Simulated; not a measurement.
# PtSe2: a trial structure relaxed, part 2 of 3

Where does PtSe2 go from the start given, Li2Pt type (P6/mmm, No. 191)?

DFT PBE, scalar-relativistic, plane waves, PAW. The steps go on from the part before.

### Step 3. Rough relaxation on the coarse mesh

input.yaml

```yaml
crystal:
  lattice:
    - [5.031063164, 0.0, 0.0]
    - [-2.515531582, 4.3570285082, 0.0]
    - [0.0, 0.0, 3.1981993121]
  atoms:
    - { symbol: Pt, position: [0.0, 0.0, 0.0] }
    - { symbol: Se, position: [0.3333333333, 0.6666666667, 0.5] }
    - { symbol: Se, position: [0.6666666667, 0.3333333333, 0.5] }
basis:
  ecutwfc: 420
kpoints:
  mp_grid: { grid: [6, 6, 6] }
hamiltonian:
  xc: pbe
scf:
  occupations: { method: gaussian, width: 0.1 }
  lower_state_search: "off"
output:
  forces: true
  stress: true
  eigenvalues: true
relax:
  adjacent_minimum: "off"
  f_tol: 0.04
  max_steps: 70
  cell: { stress_tol: 0.4 }
```

On the command line:

```sh
> dft run input.yaml --threads 1 --pin off --max-ram 2560MiB --backend cpu --events-out ev --progress --plain --runs-dir out
```

The log of the run:

```text
Warning: RAYON_NUM_THREADS=1 ignored (pool sized by the plan → 1); use --threads N
Engine: dft, x86_64-unknown-linux-gnu
Pseudopotentials: kind: paw
Pseudopotential: Pt, paw, valence charge 18, recommended cutoff 420 eV (normal), Pt.paw
Pseudopotential: Se, paw, valence charge 16, recommended cutoff 420 eV (normal), Se.paw
Functional definition: PBE
  parameter kappa = 0.804
  parameter beta = 0.06672455060314922
  exchange = pbe_x(kappa = kappa, mu = beta*pi^2/3)
  correlation = pbe_c(beta = beta)
Crystal: 3 atoms, lattice volume = 70.106 Å³
Basis set: ecut = 420 eV, 1361 PW (Γ), exchange–correlation on 72×72×48 points (8 copies of the dense FFT grid, shifted against one another)
Bands: 30, of which v1, the nominal top of the filled ones, is band 25 counted from 1 (24 counted from 0)
Symmetry: 24 space group operations
Space group: P6/mmm (ITA 191), of the structure as read, at distance tolerance 4.1e-5 Å
k-points: 28 of 216
Non-local potential: Pt, projectors of the file, l = 0: 3, l = 1: 2, l = 2: 2, l = 3: 1
Non-local potential: Se, projectors of the file, l = 0: 2, l = 1: 2, l = 2: 3, l = 3: 1
PAW form: soft (Blöchl's): semilocal exchange-correlation on the pseudo side does not see the compensation charge
PAW one-centre angular grid: Pt, 590 points (default); XC on 64 Gauss nodes
PAW one-centre angular grid: Se, 590 points (default); XC on 64 Gauss nodes
Initial density: superposition of atomic densities (neutral atoms: chi_scale 0, normalization atom), corrected by the library's trained network
Initial wavefunctions: pseudopotential atomic-orbital guess
Functional: x = pbe(κ = 0.804, μ = 0.2195149727645171), c = pbe(β = 0.06672455060314922)
SCF iter   1: F=—  HF=-23458.466189 eV  |F-HF|=—  |Δ(HF+E_count)|=         —  Δρ=4.99e-3  dr2=9.16e-3  ethr=1.77e-3  ⟨swp⟩=5.5  Hψ=3022  notcnv=0
preconditioner: auto → Kerker (q_TF=auto, 2.579 Å⁻¹)  [metal: Δε(μ)=0.014 eV  Ē_g=7.368 eV  σ=0.100 eV  W_gap=0.08  n_scr=26 (ndim 8)  ℏωp=20.8 eV  f_vac=0.000  D(μ)=5.07/eV (n_scr^D=56)]
SCF iter   2: F=—  HF=-23458.467094 eV  |F-HF|=—  |Δ(HF+E_count)|=   9.05e-4  Δρ=2.59e-3  dr2=2.33e-3  ethr=1.83e-5  ⟨swp⟩=1.9  Hψ=1189  notcnv=0
SCF iter   3: F=—  HF=-23458.467438 eV  |F-HF|=—  |Δ(HF+E_count)|=   3.44e-4  Δρ=2.94e-4  dr2=4.16e-5  ethr=4.67e-6  ⟨swp⟩=2.2  Hψ=1159  notcnv=0
SCF iter   4: F=—  HF=-23458.467485 eV  |F-HF|=—  |Δ(HF+E_count)|=   4.71e-5  Δρ=8.27e-5  dr2=4.77e-6  ethr=8.32e-8  ⟨swp⟩=2.4  Hψ=1449  notcnv=0
SCF iter   5: F=—  HF=-23458.467487 eV  |F-HF|=—  |Δ(HF+E_count)|=   1.97e-6  Δρ=3.43e-5  dr2=8.90e-7  ethr=9.54e-9  ⟨swp⟩=2.0  Hψ=1401  notcnv=0
SCF iter   6: F=—  HF=-23458.467488 eV  |F-HF|=—  |Δ(HF+E_count)|=   4.27e-7  Δρ=1.16e-5  dr2=1.41e-7  ethr=1.78e-9  ⟨swp⟩=2.0  Hψ=1338  notcnv=0
SCF iter   7: F=-23458.467488 eV  HF=-23458.467488 eV  |F-HF|=1.74e-9  |Δ(HF+E_count)|=   3.76e-8  Δρ=3.74e-6  dr2=1.41e-8  ethr=2.00e-10  ⟨swp⟩=4.9  Hψ=2682  notcnv=0
SCF 1 converged in 7 iterations: F = -23458.467488 eV  dr2 = 1.41e-8
relax step   1: F+E_penalty+E_count = -23458.46748758 eV  Δ(F+E_penalty+E_count) = +0.000e0 eV  max|allowed force component| = 1.850e-17 eV/Å  Δτ_max = 0.0000 Å  P = -13.085 GPa  Ω = 70.106 Å³  (7 SCF iters, dr2 threshold 1.00e-7 eV, accepted)
Crystal: 3 atoms, lattice volume = 62.264 Å³
Basis set: ecut = 420 eV, 1193 PW (Γ), exchange–correlation on 72×72×48 points (8 copies of the dense FFT grid, shifted against one another)
Initial density: handed on by an earlier stage of this run
Initial wavefunctions: those handed on with the density
iter 1 solved again at ethr=6.61e-5 eV; its pass at ethr=3.10e-3 eV (dr2=3.31e-2 eV) is discarded
SCF iter   1: F=—  HF=-23459.037897 eV  |F-HF|=—  |Δ(HF+E_count)|=         —  Δρ=4.56e-3  dr2=3.29e-2  ethr=6.61e-5  ⟨swp⟩=1.0  Hψ=4067  notcnv=0
preconditioner: auto → Kerker (q_TF=auto, 2.630 Å⁻¹)  [metal: Δε(μ)=0.033 eV  Ē_g=7.982 eV  σ=0.100 eV  W_gap=0.18  n_scr=26 (ndim 8)  ℏωp=22.1 eV  f_vac=0.000  D(μ)=4.68/eV (n_scr^D=56)]
SCF iter   2: F=—  HF=-23459.035355 eV  |F-HF|=—  |Δ(HF+E_count)|=   2.54e-3  Δρ=2.85e-3  dr2=1.50e-2  ethr=6.58e-5  ⟨swp⟩=1.0  Hψ=840  notcnv=0
SCF iter   3: F=—  HF=-23459.033052 eV  |F-HF|=—  |Δ(HF+E_count)|=   2.30e-3  Δρ=5.85e-4  dr2=1.94e-4  ethr=2.99e-5  ⟨swp⟩=1.1  Hψ=843  notcnv=0
SCF iter   4: F=—  HF=-23459.033064 eV  |F-HF|=—  |Δ(HF+E_count)|=   1.22e-5  Δρ=1.62e-4  dr2=1.88e-5  ethr=3.87e-7  ⟨swp⟩=2.0  Hψ=1424  notcnv=0
SCF iter   5: F=—  HF=-23459.033042 eV  |F-HF|=—  |Δ(HF+E_count)|=   2.22e-5  Δρ=7.34e-5  dr2=4.64e-6  ethr=3.76e-8  ⟨swp⟩=2.0  Hψ=1420  notcnv=0
SCF iter   6: F=—  HF=-23459.033042 eV  |F-HF|=—  |Δ(HF+E_count)|=   6.55e-7  Δρ=2.63e-5  dr2=6.53e-7  ethr=9.28e-9  ⟨swp⟩=2.2  Hψ=1081  notcnv=0
SCF iter   7: F=-23459.033043 eV  HF=-23459.033043 eV  |F-HF|=3.45e-9  |Δ(HF+E_count)|=   2.04e-8  Δρ=5.61e-6  dr2=1.93e-8  ethr=6.00e-10  ⟨swp⟩=5.1  Hψ=3403  notcnv=0
SCF 2 converged in 7 iterations: F = -23459.033043 eV  dr2 = 1.93e-8
relax step   2: F+E_penalty+E_count = -23459.03304252 eV  Δ(F+E_penalty+E_count) = -5.656e-1 eV  max|allowed force component| = 1.927e-17 eV/Å  Δτ_max = 0.0000 Å  P = -8.486 GPa  Ω = 62.264 Å³  energy of the carried Pulay correction = +9.840e-4 eV  (7 SCF iters, dr2 threshold 3.00e-7 eV, accepted)
Crystal: 3 atoms, lattice volume = 56.616 Å³
Basis set: ecut = 420 eV, 1119 PW (Γ), exchange–correlation on 72×72×48 points (8 copies of the dense FFT grid, shifted against one another)
iter 1 solved again at ethr=6.85e-5 eV; its pass at ethr=3.10e-3 eV (dr2=3.43e-2 eV) is discarded
SCF iter   1: F=—  HF=-23459.256278 eV  |F-HF|=—  |Δ(HF+E_count)|=         —  Δρ=5.22e-3  dr2=3.46e-2  ethr=6.85e-5  ⟨swp⟩=2.0  Hψ=4730  notcnv=0
preconditioner: auto → Kerker (q_TF=auto, 2.672 Å⁻¹)  [metal: Δε(μ)=0.012 eV  Ē_g=8.479 eV  σ=0.100 eV  W_gap=0.06  n_scr=26 (ndim 8)  ℏωp=23.1 eV  f_vac=0.000  D(μ)=4.77/eV (n_scr^D=56)]
SCF iter   2: F=—  HF=-23459.253214 eV  |F-HF|=—  |Δ(HF+E_count)|=   3.06e-3  Δρ=3.18e-3  dr2=1.53e-2  ethr=6.85e-5  ⟨swp⟩=1.0  Hψ=840  notcnv=0
SCF iter   3: F=—  HF=-23459.250532 eV  |F-HF|=—  |Δ(HF+E_count)|=   2.68e-3  Δρ=6.98e-4  dr2=3.08e-4  ethr=3.06e-5  ⟨swp⟩=1.2  Hψ=847  notcnv=0
SCF iter   4: F=—  HF=-23459.250505 eV  |F-HF|=—  |Δ(HF+E_count)|=   2.62e-5  Δρ=1.46e-4  dr2=1.67e-5  ethr=6.17e-7  ⟨swp⟩=2.1  Hψ=1256  notcnv=0
SCF iter   5: F=—  HF=-23459.250497 eV  |F-HF|=—  |Δ(HF+E_count)|=   7.99e-6  Δρ=6.37e-5  dr2=2.66e-6  ethr=3.34e-8  ⟨swp⟩=2.0  Hψ=1417  notcnv=0
SCF iter   6: F=—  HF=-23459.250496 eV  |F-HF|=—  |Δ(HF+E_count)|=   1.04e-6  Δρ=2.59e-5  dr2=5.07e-7  ethr=5.31e-9  ⟨swp⟩=2.0  Hψ=1395  notcnv=0
SCF iter   7: F=-23459.250497 eV  HF=-23459.250497 eV  |F-HF|=1.06e-9  |Δ(HF+E_count)|=   6.57e-8  Δρ=6.34e-6  dr2=2.71e-8  ethr=6.00e-10  ⟨swp⟩=5.0  Hψ=3565  notcnv=0
SCF 3 converged in 7 iterations: F = -23459.250497 eV  dr2 = 2.71e-8
relax step   3: F+E_penalty+E_count = -23459.25049651 eV  Δ(F+E_penalty+E_count) = -2.175e-1 eV  max|allowed force component| = 3.392e-17 eV/Å  Δτ_max = 0.0000 Å  P = -1.244 GPa  Ω = 56.616 Å³  energy of the carried Pulay correction = +1.770e-3 eV  (7 SCF iters, dr2 threshold 3.00e-7 eV, accepted)
Crystal: 3 atoms, lattice volume = 55.594 Å³
iter 1 solved again at ethr=2.32e-5 eV; its pass at ethr=3.10e-3 eV (dr2=1.16e-2 eV) is discarded
SCF iter   1: F=—  HF=-23459.259514 eV  |F-HF|=—  |Δ(HF+E_count)|=         —  Δρ=3.03e-3  dr2=1.17e-2  ethr=2.32e-5  ⟨swp⟩=1.1  Hψ=4629  notcnv=0
preconditioner: auto → Kerker (q_TF=auto, 2.680 Å⁻¹)  [metal: Δε(μ)=0.013 eV  Ē_g=8.564 eV  σ=0.100 eV  W_gap=0.07  n_scr=14 (ndim 8)  ℏωp=23.4 eV  f_vac=0.000  D(μ)=4.52/eV (n_scr^D=56)]
SCF iter   2: F=—  HF=-23459.258309 eV  |F-HF|=—  |Δ(HF+E_count)|=   1.20e-3  Δρ=1.72e-3  dr2=4.51e-3  ethr=2.32e-5  ⟨swp⟩=1.0  Hψ=840  notcnv=0
SCF iter   3: F=—  HF=-23459.257470 eV  |F-HF|=—  |Δ(HF+E_count)|=   8.39e-4  Δρ=3.58e-4  dr2=1.43e-4  ethr=9.02e-6  ⟨swp⟩=1.2  Hψ=847  notcnv=0
SCF iter   4: F=—  HF=-23459.257455 eV  |F-HF|=—  |Δ(HF+E_count)|=   1.51e-5  Δρ=1.19e-4  dr2=7.55e-6  ethr=2.85e-7  ⟨swp⟩=2.0  Hψ=1446  notcnv=0
SCF iter   5: F=—  HF=-23459.257444 eV  |F-HF|=—  |Δ(HF+E_count)|=   1.09e-5  Δρ=6.47e-5  dr2=2.05e-6  ethr=1.51e-8  ⟨swp⟩=2.0  Hψ=1457  notcnv=0
SCF iter   6: F=-23459.257445 eV  HF=-23459.257445 eV  |F-HF|=3.78e-8  |Δ(HF+E_count)|=   4.68e-7  Δρ=1.32e-5  dr2=1.11e-7  ethr=6.00e-10  ⟨swp⟩=3.1  Hψ=3377  notcnv=0
the search or the solves at the SCF's close seem to have found levels that the self-consistency loop had missed (the run counts 1). By its estimate they hold under 1e-12 electrons; where the run keeps them, the occupations were computed again with them
SCF 4 converged in 6 iterations: F = -23459.257445 eV  dr2 = 1.11e-7
relax step   4: F+E_penalty+E_count = -23459.25744453 eV  Δ(F+E_penalty+E_count) = -6.948e-3 eV  max|allowed force component| = 2.159e-17 eV/Å  Δτ_max = 0.0000 Å  P = +0.803 GPa  Ω = 55.594 Å³  energy of the carried Pulay correction = +1.922e-3 eV  (6 SCF iters, dr2 threshold 3.00e-7 eV, accepted)
Crystal: 3 atoms, lattice volume = 56.029 Å³
iter 1 solved again at ethr=8.85e-7 eV; its pass at ethr=3.10e-3 eV (dr2=4.43e-4 eV) is discarded
SCF iter   1: F=—  HF=-23459.258628 eV  |F-HF|=—  |Δ(HF+E_count)|=         —  Δρ=4.82e-4  dr2=3.22e-4  ethr=8.85e-7  ⟨swp⟩=2.2  Hψ=3998  notcnv=0
preconditioner: auto → Kerker (q_TF=auto, 2.677 Å⁻¹)  [metal: Δε(μ)=0.008 eV  Ē_g=8.516 eV  σ=0.100 eV  W_gap=0.04  n_scr=14 (ndim 8)  ℏωp=23.3 eV  f_vac=0.000  D(μ)=4.70/eV (n_scr^D=56)]
SCF iter   2: F=—  HF=-23459.258603 eV  |F-HF|=—  |Δ(HF+E_count)|=   2.45e-5  Δρ=2.86e-4  dr2=1.34e-4  ethr=6.43e-7  ⟨swp⟩=1.0  Hψ=840  notcnv=0
SCF iter   3: F=—  HF=-23459.258574 eV  |F-HF|=—  |Δ(HF+E_count)|=   2.90e-5  Δρ=6.23e-5  dr2=3.57e-6  ethr=2.69e-7  ⟨swp⟩=1.2  Hψ=849  notcnv=0
SCF iter   4: F=—  HF=-23459.258574 eV  |F-HF|=—  |Δ(HF+E_count)|=   5.25e-7  Δρ=2.10e-5  dr2=4.42e-7  ethr=7.15e-9  ⟨swp⟩=2.0  Hψ=1413  notcnv=0
iter 5 did not close the SCF: its close was put off for the readings that it lacked (scf_convergence_deferred on its scf_iter line)
SCF iter   5: F=-23459.258573 eV  HF=-23459.258573 eV  |F-HF|=9.80e-9  |Δ(HF+E_count)|=   3.09e-7  Δρ=9.71e-6  dr2=3.78e-8  ethr=8.83e-10  ⟨swp⟩=2.0  Hψ=1427  notcnv=0
SCF iter   6: F=-23459.258573 eV  HF=-23459.258573 eV  |F-HF|=9.35e-10  |Δ(HF+E_count)|=   1.29e-8  Δρ=2.26e-6  dr2=3.37e-9  ethr=7.56e-11  ⟨swp⟩=2.1  Hψ=2721  notcnv=0
SCF 5 converged in 6 iterations: F = -23459.258573 eV  dr2 = 3.37e-9
relax step   5: F+E_penalty+E_count = -23459.25857339 eV  Δ(F+E_penalty+E_count) = -1.129e-3 eV  max|allowed force component| = 3.778e-17 eV/Å  Δτ_max = 0.0000 Å  P = -0.049 GPa  Ω = 56.029 Å³  energy of the carried Pulay correction = +1.858e-3 eV  (6 SCF iters, dr2 threshold 3.00e-7 eV, accepted)
Basis set: ecut = 420 eV, 1119 PW (Γ), exchange–correlation on 64×64×40 points (8 copies of the dense FFT grid, shifted against one another)
Initial wavefunctions: pseudopotential atomic-orbital guess (no wavefunctions were taken with the density)
iter 1 solved again at ethr=1.83e-8 eV; its pass at ethr=3.10e-3 eV (dr2=9.17e-6 eV) is discarded
SCF iter   1: F=—  HF=-23459.256579 eV  |F-HF|=—  |Δ(HF+E_count)|=         —  Δρ=3.18e-4  dr2=7.98e-6  ethr=1.83e-8  ⟨swp⟩=3.0  Hψ=5358  notcnv=0
preconditioner: auto → Kerker (q_TF=auto, 2.677 Å⁻¹)  [metal: Δε(μ)=0.010 eV  Ē_g=8.517 eV  σ=0.100 eV  W_gap=0.06  n_scr=14 (ndim 8)  ℏωp=23.3 eV  f_vac=0.000  D(μ)=4.69/eV (n_scr^D=56)]
SCF iter   2: F=—  HF=-23459.256544 eV  |F-HF|=—  |Δ(HF+E_count)|=   3.45e-5  Δρ=1.67e-4  dr2=2.17e-6  ethr=1.60e-8  ⟨swp⟩=2.4  Hψ=1436  notcnv=0
SCF iter   3: F=—  HF=-23459.256551 eV  |F-HF|=—  |Δ(HF+E_count)|=   6.56e-6  Δρ=3.33e-5  dr2=1.15e-7  ethr=4.34e-9  ⟨swp⟩=2.0  Hψ=1527  notcnv=0
SCF iter   4: F=—  HF=-23459.256551 eV  |F-HF|=—  |Δ(HF+E_count)|=   1.06e-7  Δρ=4.59e-6  dr2=6.89e-9  ethr=2.30e-10  ⟨swp⟩=2.0  Hψ=1530  notcnv=0
iter 5 did not close the SCF: its close was put off for the readings that it lacked (scf_convergence_deferred on its scf_iter line)
SCF iter   5: F=-23459.256551 eV  HF=-23459.256551 eV  |F-HF|=2.29e-10  |Δ(HF+E_count)|=  1.86e-10  Δρ=1.10e-6  dr2=5.69e-10  ethr=1.38e-11  ⟨swp⟩=2.9  Hψ=1421  notcnv=0
SCF iter   6: F=-23459.256551 eV  HF=-23459.256551 eV  |F-HF|=3.27e-11  |Δ(HF+E_count)|=  1.42e-10  Δρ=1.76e-7  dr2=4.42e-11  ethr=1.14e-12  ⟨swp⟩=2.0  Hψ=2595  notcnv=0
SCF 6 converged in 6 iterations: F = -23459.256551 eV  dr2 = 4.42e-11
relax step   6: F+E_penalty+E_count = -23459.25655096 eV  Δ(F+E_penalty+E_count) = +2.022e-3 eV  max|allowed force component| = 3.469e-17 eV/Å  Δτ_max = 0.0000 Å  P = -0.053 GPa  Ω = 56.029 Å³  stress off target by 7.28e-2 GPa  SCF on the basis re-selected at this cell (its energy is not comparable with the rows above)  (6 SCF iters)
basis re-selected at this cell: Δ(F+E_penalty+E_count) = +2.022e-3 eV, ΔP = -0.003 GPa vs the last step (what re-selecting the basis moved, of the pressure what is left beyond the Pulay correction that the steps carried, after the strain that the cell walked since its last selection, with what the two solves' SCF thresholds leave and, on support functions, any second-order correction that the steps lacked; it is no measure of the basis error at this ecutwfc). The dense FFT grid was sized anew with the basis: this SCF ran on 32×32×20 points, the steps before it on 36×36×24, so part of this shift can come from that change (see relax.cell in the input reference). This SCF's stress stands 7.28e-2 GPa from its target on what of the cell is left free (relax.cell.stress_tol is 4.00e-1 GPa) and its largest allowed force component is 3.47e-17 eV/Å (relax.f_tol is 4.00e-2 eV/Å): within both
SCF converged after 6 iterations
Free energy (F): -23459.256551 eV
Harris-Foulkes:  -23459.256551 eV  (|F-HF|=3.27e-11)
Internal energy: -23459.233098 eV  (E = F + TS)
E sigma→0 (E₀):  -23459.244825 eV
Entropy (-TS):   -0.023453 eV (-7.818 meV/atom)
Fermi energy:    14.586675 eV
--- Per-component energies (eV) ---
  E_band       = -864.610208
  E_kinetic    = 871.578774
  E_local      = -5730.052925  (includes V_loc(G=0)·N_el)
  E_nonlocal   = -984.412648
  E_hartree    = 2665.999050
  E_xc         = -468.080195
  E_vxc        = -496.362548  (∫ρ·V_xc dr)
  E_paw        = -13280.167706  (= ΣΔE_a)
  E_vpaw       = 142.641886  (= ΣTr[D̂ρ^β])
  E_aug_tail   = -0.000932  (compensation charges beyond the density's cutoff)
  E_ewald      = -6534.096517
  E_smearing   = -0.023453  (= −TS)
  E_closure    = -0.000000  (closes the sum)
  Σ components = -23459.256551   (vs F -23459.256551, Δ=0.00e0)
--- Forces (eV/Å), atoms counted from 1 ---
  atom   1  Pt     0.00000000     0.00000000     0.00000000
  atom   2  Se    -0.00000000    -0.00000000     0.00000000
  atom   3  Se     0.00000000     0.00000000    -0.00000000
  max |Σ_I F_I| component: 8.41e-30 eV/Å
--- Stress (GPa, compression-positive) ---
       -0.072789      -0.000000       0.000000
       -0.000000      -0.072789       0.000000
       -0.000000       0.000000      -0.012245
  P = ⅓ Tr σ = -0.0526 GPa (-0.526 kbar)
--- Band table (eV; the first three rows and the last of 28) ---
  k-point 0: bands = ["-82.7992", "-37.0524", "-37.0524", "-37.0011", "-34.4090", "-34.4090", "-34.3971", "-34.3971", "-34.3954", "-34.3828", "-34.3828", "-34.3825", "-34.3772", "-34.3772", "-1.8124", "2.0365", "8.1313", "8.1313", "10.1779", "12.0775", "12.0775", "13.6850", "13.6850", "14.0405", "14.0405", "14.1116", "15.5241", "18.0505", "22.5960", "23.6851"]
  k-point 1: bands = ["-82.7972", "-37.0500", "-37.0479", "-37.0479", "-34.4088", "-34.4088", "-34.3970", "-34.3970", "-34.3896", "-34.3844", "-34.3844", "-34.3786", "-34.3786", "-34.3767", "-1.4126", "2.4176", "8.5289", "8.5289", "10.9454", "11.5700", "11.5700", "12.1684", "13.8673", "13.8673", "14.2971", "14.2971", "15.2117", "15.6460", "23.6827", "23.6827"]
  k-point 2: bands = ["-82.7932", "-37.1470", "-37.0390", "-37.0390", "-34.4086", "-34.4086", "-34.3968", "-34.3968", "-34.3877", "-34.3877", "-34.3815", "-34.3815", "-34.3781", "-34.3651", "-0.3803", "3.3983", "8.3956", "9.6142", "9.6142", "10.8227", "10.8227", "12.2390", "13.1794", "13.1794", "13.6130", "15.6522", "15.6522", "15.9282", "22.0774", "22.0774"]
  k-point 27: bands = ["-82.7912", "-37.1951", "-37.0347", "-37.0347", "-34.4148", "-34.4040", "-34.4040", "-34.3902", "-34.3899", "-34.3861", "-34.3861", "-34.3824", "-34.3644", "-34.3644", "1.7571", "1.7571", "8.4817", "8.4817", "9.2706", "11.0415", "11.0415", "12.4830", "13.1313", "13.1313", "14.8093", "14.8093", "17.2716", "17.4219", "18.4945", "20.8193"]
--- Relaxed structure (5 steps of the walk, 5 accepted, 1 SCFs on fresh bases) ---
  F+E_penalty+E_count = -23459.25655096 eV   max|allowed force component| = 3.469e-17 eV/Å   (the final SCF, on the basis selected at the relaxed cell)
  cell:  # Å, volume = 56.0292 Å³
    - [4.774551220299127, 0.0, 0.0]
    - [-2.3872756101495636, 4.134882648449036, 0.0]
    - [0.0, 0.0, 2.8380403580870546]
  atoms:
    - { symbol: Pt, position: [-3.724241134629068e-35, -1.2278564143172816e-35, 0.0] }
    - { symbol: Se, position: [0.3333333333333333, 0.6666666666666666, 0.5000000000000001] }
    - { symbol: Se, position: [0.6666666666666665, 0.3333333333333333, 0.5000000000000001] }
```

Run time: 27 s. Hardware: 1 thread of Intel Xeon Platinum 8259CL at 2.50GHz (Skylake/Cascade Lake), shared host; peak memory 0.44 GiB.

The steps of the relaxation:

```csv
step,energy from step 1 (eV/cell),largest force component (eV/Å),pressure (GPa),volume (Å³)
1,0.0000,0.0000,-13.08,70.11
2,-0.5656,0.0000,-8.49,62.26
3,-0.7830,0.0000,-1.24,56.62
4,-0.7900,0.0000,0.80,55.59
5,-0.7911,0.0000,-0.05,56.03
6,-0.7891,0.0000,-0.05,56.03
```

Step 1 is the start. Step 6 repeats the geometry before it on a plane-wave basis chosen anew for that cell, so its energy need not be comparable with the rows above.

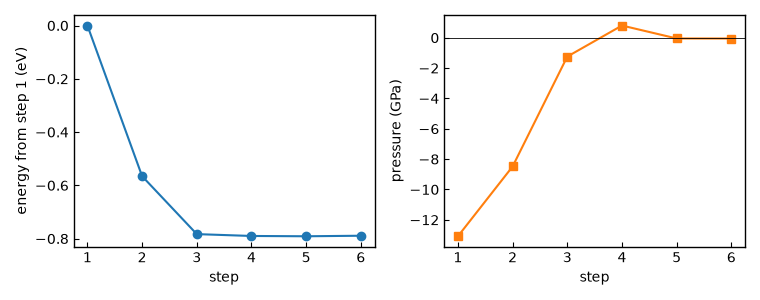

Energy and pressure along the relaxation.

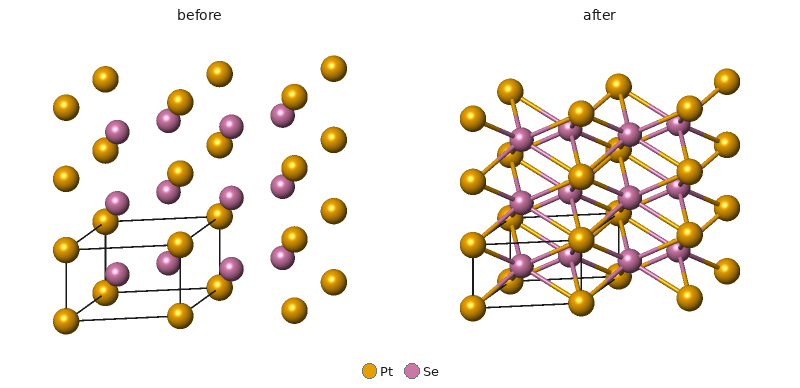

The structure before (left) and after (right) the relaxation, drawn at the same scale.

|  | before | after | change |
| --- | --- | --- | --- |
| a (Å) | 5.031 | 4.775 | -5.1 % |
| b (Å) | 5.031 | 4.775 | -5.1 % |
| c (Å) | 3.198 | 2.838 | -11.3 % |
| volume (Å³/atom) | 23.37 | 18.68 | -20.1 % |
| shortest distance (Å) | 2.905 | 2.757 | -5.1 % |
| space group (0.01 Å) | P6/mmm | P6/mmm | same |

Forces and stress were held to the start's 24 operations: a distortion of lower symmetry was not tested.

(Continued in part 3 of 3.)
